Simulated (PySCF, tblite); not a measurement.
# C₂H₆SeSi₂: protonation, NMR shifts, part 2 of 4

tblite 0.8.0 and PySCF 2.14.0. Atoms count from 0. The steps go on from the part before.

### Step 8. Optimising the geometry at PBE0-D3(BJ)/def2-SVP

This step treats C₂H₇SeSi₂+, `C=C1[SiH2][Se@+]1[SiH3]`.

Job settings and geometry (Å):

```
{"job": {"xc": "PBE0", "basis": "def2-SVP", "d3": "d3bj", "grid": 1, "kind": "geom"}, "charge": 1, "multiplicity": 1}
C      1.796252    -1.407314     0.376174
C      1.348267    -0.221857     0.020072
Si     1.453891     1.621548     0.172374
Se    -0.054977     0.260205    -1.292787
Si    -2.003192    -0.520857    -0.129949
H      1.407981    -2.326143    -0.035545
H      0.663139     2.234939     1.227617
H      2.361004     2.329842    -0.711948
H     -3.052318     0.023498    -0.978917
H     -1.817821    -1.967161    -0.146175
H     -1.866987     0.083557     1.193468
H      2.588056    -1.505325     1.103319
```

Log:

```text
step   0  E = -3059.50905279  max force = 0.032218
step   1  E = -3059.51559535  max force = 0.008961
step   2  E = -3059.51649169  max force = 0.003786
step   3  E = -3059.51700476  max force = 0.002330
step   4  E = -3059.51706910  max force = 0.001207
step   5  E = -3059.51712033  max force = 0.000938
step   6  E = -3059.51715399  max force = 0.000983
step   7  E = -3059.51720407  max force = 0.000845
step   8  E = -3059.51726155  max force = 0.001041
step   9  E = -3059.51728008  max force = 0.000801
step  10  E = -3059.51729077  max force = 0.000276
optimisation converged
```

Run time: 2.2 min. Hardware: 1 thread of Arm Neoverse N1, shared host; peak memory 0.57 GiB.

Step by step:

```csv
step,energy from step 0 (eV),largest force component (eV/Å)
0,0.0000,1.6567
1,-0.1780,0.4608
2,-0.2024,0.1947
3,-0.2164,0.1198
4,-0.2181,0.0621
5,-0.2195,0.0482
6,-0.2204,0.0505
7,-0.2218,0.0435
8,-0.2234,0.0535
9,-0.2239,0.0412
10,-0.2242,0.0142
```

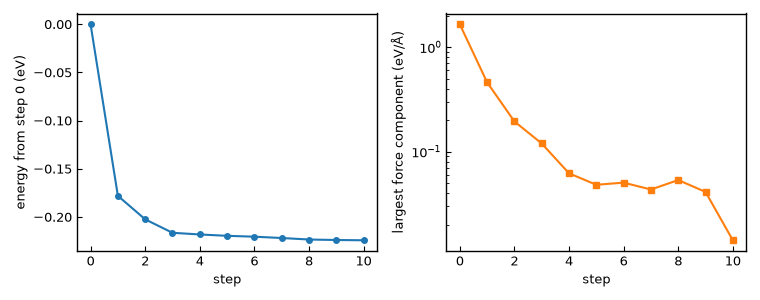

Energy and largest force along the relaxation.

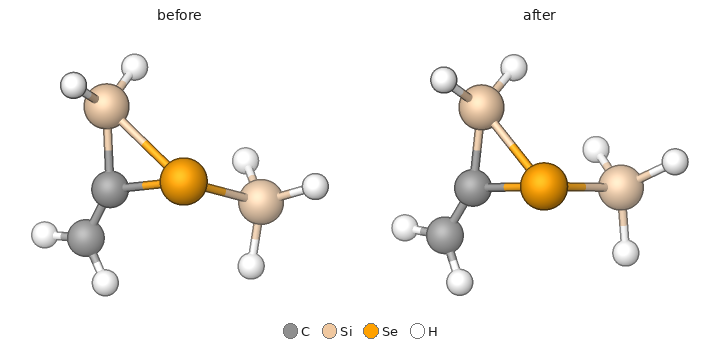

Before and after, at one scale.

Close pairs (by a distance rule), those that changed most:

```
   bond  before (Å)  after (Å)  change (Å)
Si2–Se3       2.505      2.381      -0.124
 C1–Si2       1.853      1.818      -0.035
 Si4–H8       1.455      1.483      +0.028
 Si2–H7       1.451      1.478      +0.027
 Si4–H9       1.458      1.483      +0.025
 Si2–H6       1.454      1.479      +0.024
Si4–H10       1.461      1.485      +0.024
Se3–Si4       2.400      2.381      -0.019
```

The final coordinates are the input of the step that follows.

| at the end point | value |
| --- | --- |
| point group (found at 0.08 Å tolerance) | C1 |
| rotational constants (GHz, main isotopes) | 2.526, 1.491, 1.408 |

### Step 9. Single point (C2H7SeSi2+, C=C1[SiH2][Se@+]1[SiH3]): PBE0-D3(BJ)/def2-TZVP

Geometry: PBE0-D3(BJ)/def2-SVP.

Job settings and geometry (Å):

```
{"job": {"kind": "sp", "xc": "PBE0", "basis": "def2-TZVP", "d3": "d3bj", "grid": 2}, "charge": 1, "multiplicity": 1}
C      1.897776    -1.488184     0.393191
C      1.366588    -0.330065     0.025389
Si     1.220094     1.481004     0.069188
Se     0.037200     0.041001    -1.413188
Si    -1.912280    -0.341829    -0.101226
H      1.618626    -2.445012    -0.059492
H      0.341088     2.117001     1.073941
H      2.209287     2.297816    -0.664905
H     -2.979372     0.403414    -0.811851
H     -2.056498    -1.817383    -0.140723
H     -1.573588     0.191766     1.242525
H      2.654555    -1.504201     1.186088
```

Log:

```text
coarse grid: 47824 points
cycle   1  E = -3060.0679588661  dE = -3.205e-01  |g| = 4.347e-01  |ddm| = 2.765e+00
cycle   2  E = -3060.0562664731  dE =  1.169e-02  |g| = 4.620e-01  |ddm| = 6.460e-01
cycle   3  E = -3060.0981417003  dE = -4.188e-02  |g| = 1.025e-01  |ddm| = 3.656e-01
cycle   4  E = -3060.1010567113  dE = -2.915e-03  |g| = 2.531e-02  |ddm| = 8.449e-02
cycle   5  E = -3060.1011528138  dE = -9.610e-05  |g| = 1.505e-02  |ddm| = 2.200e-02
cycle   6  E = -3060.1012126456  dE = -5.983e-05  |g| = 2.876e-03  |ddm| = 1.173e-02
cycle   7  E = -3060.1012148290  dE = -2.183e-06  |g| = 8.258e-04  |ddm| = 2.863e-03
final grid: 96952 points
cycle   8  E = -3060.1011960125  dE =  1.732e-07  |g| = 1.207e-03  |ddm| = 3.017e-03
cycle   9  E = -3060.1011954693  dE =  5.432e-07  |g| = 1.869e-03  |ddm| = 2.706e-03
cycle  10  E = -3060.1011964253  dE = -9.560e-07  |g| = 1.958e-04  |ddm| = 1.607e-03
cycle  11  E = -3060.1011964352  dE = -9.862e-09  |g| = 2.683e-05  |ddm| = 1.359e-04
converged SCF energy = -3060.1011964352
```

It took 22 s on 1 thread of Arm Neoverse N1, shared host; peak memory 0.74 GiB.

### Step 10. Single point (C2H6SeSi2): PBE0-D3(BJ)/def2-TZVP in ethanol

Geometry: PBE0-D3(BJ)/def2-SVP.

Job settings and geometry (Å):

```
{"job": {"kind": "sp", "xc": "PBE0", "basis": "def2-TZVP", "d3": "d3bj", "grid": 2, "solvent": "ethanol"}, "charge": 0, "multiplicity": 1}
C      1.837976    -1.582328     0.757219
C      1.548273    -0.440139     0.451979
Si     1.053279     1.253766    -0.034439
Se    -0.615967     1.168222    -1.587428
Si    -1.946353    -0.219839    -0.342744
H      2.098850    -2.591296     1.024779
H      0.607232     1.981147     1.187769
H      2.192383     1.962183    -0.679889
H     -3.319406    -0.098771    -0.911510
H     -1.487334    -1.635738    -0.428134
H     -1.938757     0.216967     1.085562
```

Log:

```text
final grid: 91576 points
cycle   1  E = -3059.7752754938  dE = -3.635e-04  |g| = 2.030e-02  |ddm| = 1.462e-01
cycle   2  E = -3059.7750257349  dE =  2.498e-04  |g| = 3.802e-02  |ddm| = 4.811e-02
cycle   3  E = -3059.7753903251  dE = -3.646e-04  |g| = 4.676e-03  |ddm| = 2.207e-02
cycle   4  E = -3059.7753960327  dE = -5.708e-06  |g| = 1.080e-03  |ddm| = 4.090e-03
cycle   5  E = -3059.7753962598  dE = -2.271e-07  |g| = 2.849e-04  |ddm| = 1.574e-03
cycle   6  E = -3059.7753962758  dE = -1.601e-08  |g| = 6.204e-05  |ddm| = 5.694e-04
cycle   7  E = -3059.7753962768  dE = -9.672e-10  |g| = 1.767e-05  |ddm| = 1.308e-04
converged SCF energy = -3059.7753962768
```

Run time: 18 s. Hardware: 1 thread of Arm Neoverse N1, shared host; peak memory 0.74 GiB.

### Step 11. Single point (C₂H₇SeSi₂+, C=C1[SiH2][Se@+]1[SiH3]): PBE0-D3(BJ)/def2-TZVP in ethanol

Geometry: PBE0-D3(BJ)/def2-SVP.

Job settings and geometry (Å):

```
{"job": {"kind": "sp", "xc": "PBE0", "basis": "def2-TZVP", "d3": "d3bj", "grid": 2, "solvent": "ethanol"}, "charge": 1, "multiplicity": 1}
C      1.897776    -1.488184     0.393191
C      1.366588    -0.330065     0.025389
Si     1.220094     1.481004     0.069188
Se     0.037200     0.041001    -1.413188
Si    -1.912280    -0.341829    -0.101226
H      1.618626    -2.445012    -0.059492
H      0.341088     2.117001     1.073941
H      2.209287     2.297816    -0.664905
H     -2.979372     0.403414    -0.811851
H     -2.056498    -1.817383    -0.140723
H     -1.573588     0.191766     1.242525
H      2.654555    -1.504201     1.186088
```

Log:

```text
final grid: 96952 points
cycle   1  E = -3060.1764597532  dE = -2.416e-04  |g| = 1.512e-02  |ddm| = 1.137e-01
cycle   2  E = -3060.1763726127  dE =  8.714e-05  |g| = 2.421e-02  |ddm| = 2.996e-02
cycle   3  E = -3060.1765279631  dE = -1.554e-04  |g| = 3.180e-03  |ddm| = 1.582e-02
cycle   4  E = -3060.1765305596  dE = -2.597e-06  |g| = 6.705e-04  |ddm| = 2.728e-03
cycle   5  E = -3060.1765306570  dE = -9.741e-08  |g| = 3.063e-04  |ddm| = 8.087e-04
cycle   6  E = -3060.1765306783  dE = -2.127e-08  |g| = 7.188e-05  |ddm| = 3.163e-04
cycle   7  E = -3060.1765306798  dE = -1.472e-09  |g| = 1.142e-05  |ddm| = 8.492e-05
converged SCF energy = -3060.1765306798
```

Run time: 20 s. Hardware: 1 thread of Arm Neoverse N1, shared host; peak memory 0.76 GiB.

### Step 12. Relaxing the molecule with GFN2-xTB

This step treats C2H7SeSi2+, `C#C[SiH2][SeH+][SiH3]`.

Job settings and geometry (Å):

```
{"job": {"kind": "relax", "xc": "GFN2-xTB", "basis": "xTB"}, "charge": 1, "multiplicity": 1}
C      1.854200    -1.588400     0.751900
C      1.537500    -0.431500     0.429000
Si     1.070700     1.246200    -0.031200
Se    -0.618500     1.182800    -1.608000
Si    -1.949600    -0.223700    -0.331400
H      2.087900    -2.593000     1.016000
H      0.607700     1.987000     1.176800
H      2.203800     1.971200    -0.674900
H     -3.310400    -0.105600    -0.912700
H     -1.496700    -1.638400    -0.422800
H     -1.945700     0.213000     1.078700
H      0.074600     0.334100    -2.668100
```

Log:

```text
step      E/eV     max force
  0    -380.93174    4.518
  1    -380.81193   10.777
  2    -381.23083    1.104
  3    -381.28084    0.734
  4    -381.33776    0.518
  5    -381.35944    0.614
  6    -381.38565    0.544
  7    -381.39722    0.414
  8    -381.40864    0.323
  9    -381.41617    0.340
 10    -381.42383    0.256
 11    -381.43007    0.191
 12    -381.43329    0.190
 13    -381.43547    0.174
 14    -381.43801    0.123
 15    -381.44065    0.152
 16    -381.44369    0.157
 17    -381.44664    0.182
 18    -381.44894    0.140
 19    -381.45032    0.084
 20    -381.45116    0.080
 21    -381.45217    0.114
 22    -381.45369    0.115
 23    -381.45570    0.130
 24    -381.45777    0.121
 25    -381.45925    0.105
 26    -381.46015    0.086
 27    -381.46088    0.086
 28    -381.46165    0.094
 29    -381.46255    0.097
 30    -381.46359    0.131
 31    -381.46461    0.130
 32    -381.46553    0.106
 33    -381.46649    0.098
 34    -381.46757    0.116
 35    -381.46853    0.108
 36    -381.46921    0.070
 37    -381.46965    0.076
 38    -381.47007    0.095
 39    -381.47076    0.114
 40    -381.47166    0.107
 41    -381.47236    0.065
 42    -381.47264    0.034
 43    -381.47276    0.035
 44    -381.47289    0.040
 45    -381.47310    0.047
 46    -381.47332    0.044
 47    -381.47346    0.026
 48    -381.47352    0.027
 49    -381.47358    0.030
 50    -381.47371    0.039
 51    -381.47396    0.058
 52    -381.47433    0.065
 53    -381.47465    0.054
 54    -381.47481    0.039
 55    -381.47491    0.034
 56    -381.47506    0.047
 57    -381.47532    0.065
 58    -381.47569    0.070
 59    -381.47602    0.046
 60    -381.47619    0.032
 61    -381.47630    0.031
 62    -381.47649    0.047
 63    -381.47685    0.064
 64    -381.47731    0.062
 65    -381.47761    0.032
 66    -381.47774    0.025
 67    -381.47782    0.024
 68    -381.47792    0.034
 69    -381.47810    0.046
 70    -381.47828    0.042
 71    -381.47838    0.021
 72    -381.47841    0.012
 73    -381.47842    0.012
 74    -381.47844    0.015
 75    -381.47848    0.024
 76    -381.47854    0.027
 77    -381.47861    0.022
 78    -381.47867    0.022
 79    -381.47871    0.014
 80    -381.47873    0.011
 81    -381.47874    0.010
 82    -381.47876    0.011
 83    -381.47879    0.023
 84    -381.47884    0.038
 85    -381.47894    0.049
 86    -381.47906    0.042
 87    -381.47916    0.022
 88    -381.47923    0.022
 89    -381.47928    0.030
 90    -381.47939    0.039
 91    -381.47958    0.040
 92    -381.47985    0.034
 93    -381.48013    0.040
 94    -381.48034    0.050
 95    -381.48050    0.049
 96    -381.48061    0.038
 97    -381.48081    0.032
 98    -381.48108    0.031
 99    -381.48138    0.038
100    -381.48151    0.031
101    -381.48161    0.035
102    -381.48173    0.032
103    -381.48188    0.040
104    -381.48209    0.037
105    -381.48224    0.122
106    -381.48238    0.038
107    -381.48237    0.083
108    -381.48246    0.016
109    -381.48249    0.022
110    -381.48254    0.018
111    -381.48264    0.024
112    -381.48267    0.016
113    -381.48269    0.009
```

The steps of the relaxation: (not every step is listed) (the energy doesn't fall at every step)

```csv
step,energy from step 0 (eV),largest force (eV/Å)
0,0.0000,4.5179
1,0.1198,10.7765
2,-0.2991,1.1044
3,-0.3491,0.7338
4,-0.4060,0.5181
5,-0.4277,0.6137
6,-0.4539,0.5444
7,-0.4655,0.4142
8,-0.4769,0.3234
18,-0.5172,0.1405
28,-0.5299,0.0940
38,-0.5383,0.0945
48,-0.5418,0.0267
58,-0.5439,0.0696
68,-0.5462,0.0338
78,-0.5469,0.0219
88,-0.5475,0.0220
98,-0.5493,0.0312
108,-0.5507,0.0155
109,-0.5507,0.0225
110,-0.5508,0.0177
111,-0.5509,0.0239
112,-0.5509,0.0158
113,-0.5510,0.0095
```

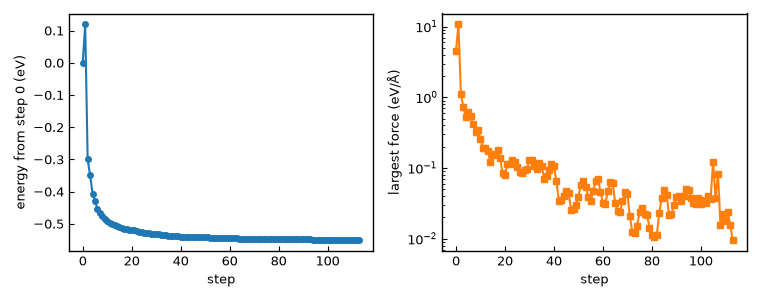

Energy and force, step by step.

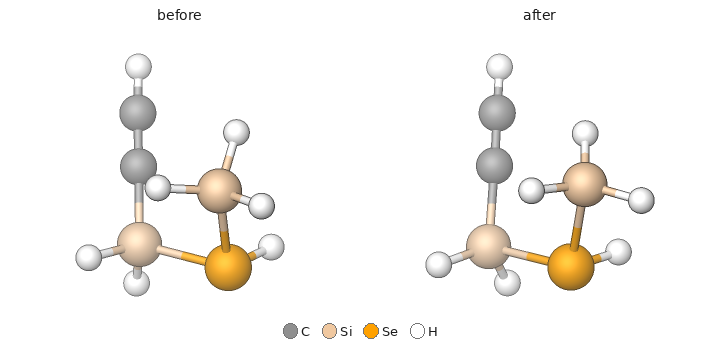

The geometry before (left) and after (right).

Distances of close pairs at the start and the end, largest changes first:

```
   bond  before (Å)  after (Å)  change (Å)
Si2–Se3       2.312      2.477      +0.165
Se3–Si4       2.319      2.415      +0.096
Se3–H11       1.525      1.442      -0.083
 C1–Si2       1.801      1.839      +0.038
  C0–C1       1.242      1.206      -0.036
 Si2–H7       1.491      1.458      -0.034
 Si2–H6       1.491      1.458      -0.033
 Si4–H9       1.488      1.459      -0.029
```

The end geometry stands in the next job.

### Step 13. Vibrational analysis with GFN2-xTB

Job settings and geometry (Å):

```
{"job": {"kind": "ir", "xc": "GFN2-xTB", "basis": "xTB"}, "charge": 1, "multiplicity": 1}
C      1.883291    -1.605859     0.728089
C      1.673386    -0.451109     0.451865
Si     1.420621     1.324312     0.044537
Se    -0.718605     1.304130    -1.204270
Si    -2.201023    -0.395808    -0.340284
H      2.068274    -2.615711     0.969146
H      1.020604     2.157705     1.172185
H      2.309520     1.850142    -0.984277
H     -3.228890    -0.411535    -1.371728
H     -1.326457    -1.561811    -0.266189
H     -2.553334     0.205127     0.939434
H     -0.231775     0.553993    -2.335388
```

Log:

```text
mode    cm-1     km/mol
  1      18.3      2.99
  2      50.2      1.22
  3      65.4      1.14
  4      90.4      1.10
  5     218.2      4.90
  6     218.7     27.85
  7     267.8     38.08
  8     288.2     89.79
  9     378.3     27.70
 10     434.9     41.98
 11     486.7     26.39
 12     501.4     12.48
 13     523.4      7.21
 14     579.8     41.58
 15     647.6     88.60
 16     686.4    121.26
 17     702.1     15.66
 18     702.3    103.17
 19     708.9     52.23
 20     710.0    303.16
 21     721.6    134.08
 22     740.0    499.95
 23    2070.0    199.96
 24    2180.2     91.33
 25    2310.8     82.69
 26    2311.9     35.69
 27    2324.4    144.65
 28    2337.3    143.67
 29    2350.8    177.52
 30    3337.2     31.40
ZPE 173.238  H(298)-E 203.102  G(298)-E 79.452 kJ/mol  S 414.72 J/(mol K)
```

The strongest bands and the atoms that carry them (share of the mass-weighted mode):

```csv
cm⁻¹,km/mol,atoms
686,121.3,"H6 37 %, H7 33 %, H5 14 %"
710,303.2,"H9 43 %, H8 17 %, H5 17 %"
722,134.1,"Si2 31 %, C0 14 %, H10 11 %"
740,499.9,"H10 28 %, H9 26 %, H8 22 %"
2070,200.0,H11 99 %
2324,144.7,"H7 48 %, H6 45 %"
2337,143.7,"H10 53 %, H8 24 %, H9 18 %"
2351,177.5,"H8 61 %, H10 32 %"
```

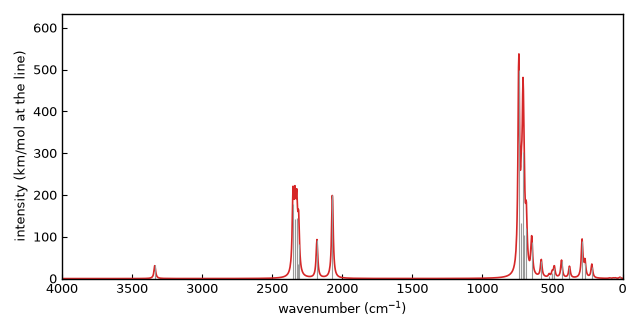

The infrared spectrum from these modes, unscaled. Lines are broadened to a width of 14 cm⁻¹ (Lorentzian).

### Step 14. Relaxing the molecule at PBE0-D3(BJ)/def2-SVP

This step treats C₂H₇SeSi₂+, `C#C[SiH2][SeH+][SiH3]`.

The job, as its differences from that of step 13:

```diff
@@ -1,2 +1,2 @@
-{"job": {"kind": "ir", "xc": "GFN2-xTB", "basis": "xTB"}, "charge": 1, "multiplicity": 1}
+{"job": {"xc": "PBE0", "basis": "def2-SVP", "d3": "d3bj", "grid": 1, "kind": "geom"}, "charge": 1, "multiplicity": 1}
 C      1.883291    -1.605859     0.728089
```

Log:

```text
step   0  E = -3059.49186662  max force = 0.039963
step   1  E = -3059.49745372  max force = 0.011475
step   2  E = -3059.49797131  max force = 0.001947
step   3  E = -3059.49805963  max force = 0.000793
step   4  E = -3059.49809274  max force = 0.000621
step   5  E = -3059.49813212  max force = 0.001155
step   6  E = -3059.49819105  max force = 0.001356
step   7  E = -3059.49830794  max force = 0.001219
step   8  E = -3059.49836764  max force = 0.000818
step   9  E = -3059.49843407  max force = 0.000916
step  10  E = -3059.49845706  max force = 0.000788
step  11  E = -3059.49847748  max force = 0.000635
step  12  E = -3059.49848360  max force = 0.000366
optimisation converged
```

It took 2.7 min on 1 thread of Arm Neoverse N1, shared host; peak memory 0.57 GiB.

Step by step:

```
step  energy from step 0 (eV)  largest force component (eV/Å)
   0                   0.0000                          2.0550
   1                  -0.1520                          0.5901
   2                  -0.1661                          0.1001
   3                  -0.1685                          0.0408
   4                  -0.1694                          0.0319
   5                  -0.1705                          0.0594
   6                  -0.1721                          0.0697
   7                  -0.1753                          0.0627
   8                  -0.1769                          0.0421
   9                  -0.1787                          0.0471
  10                  -0.1793                          0.0405
  11                  -0.1799                          0.0327
  12                  -0.1801                          0.0188
```

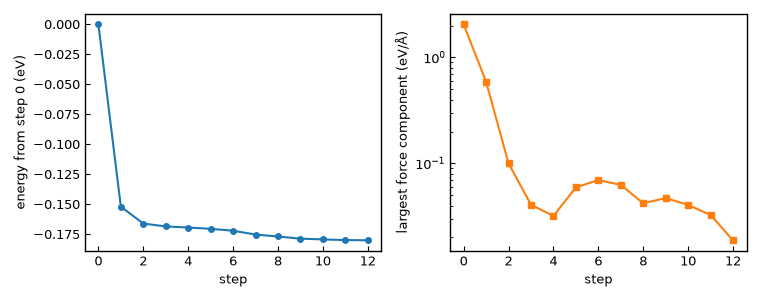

Energy and largest force along the relaxation.

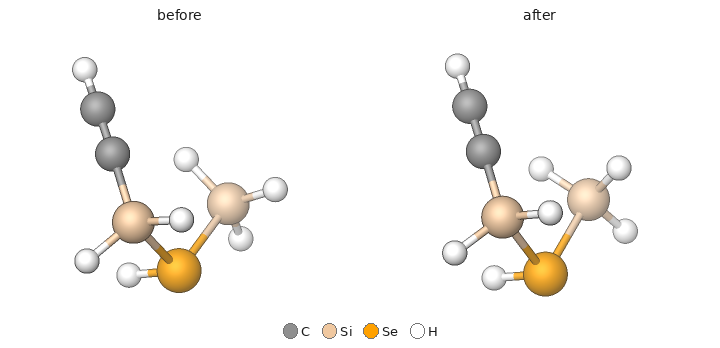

The geometry before (left) and after (right).

Close pairs (by a distance rule), those that changed most:

| bond | before (Å) | after (Å) | change (Å) |
| --- | --- | --- | --- |
| Si2–Se3 | 2.477 | 2.413 | -0.064 |
| C1–Si2 | 1.839 | 1.801 | -0.038 |
| Se3–H11 | 1.442 | 1.476 | +0.034 |
| Si4–H10 | 1.457 | 1.483 | +0.026 |
| Si4–H8 | 1.456 | 1.482 | +0.025 |
| C0–H5 | 1.055 | 1.080 | +0.025 |
| Si2–H6 | 1.458 | 1.481 | +0.023 |
| Si2–H7 | 1.458 | 1.480 | +0.023 |

The final coordinates are the input of the step that follows.

```
                         at the end point                value
  point group (found at 0.08 Å tolerance)                   C1
rotational constants (GHz, main isotopes)  2.343, 1.396, 0.940
```

(Continued in part 3 of 4.)
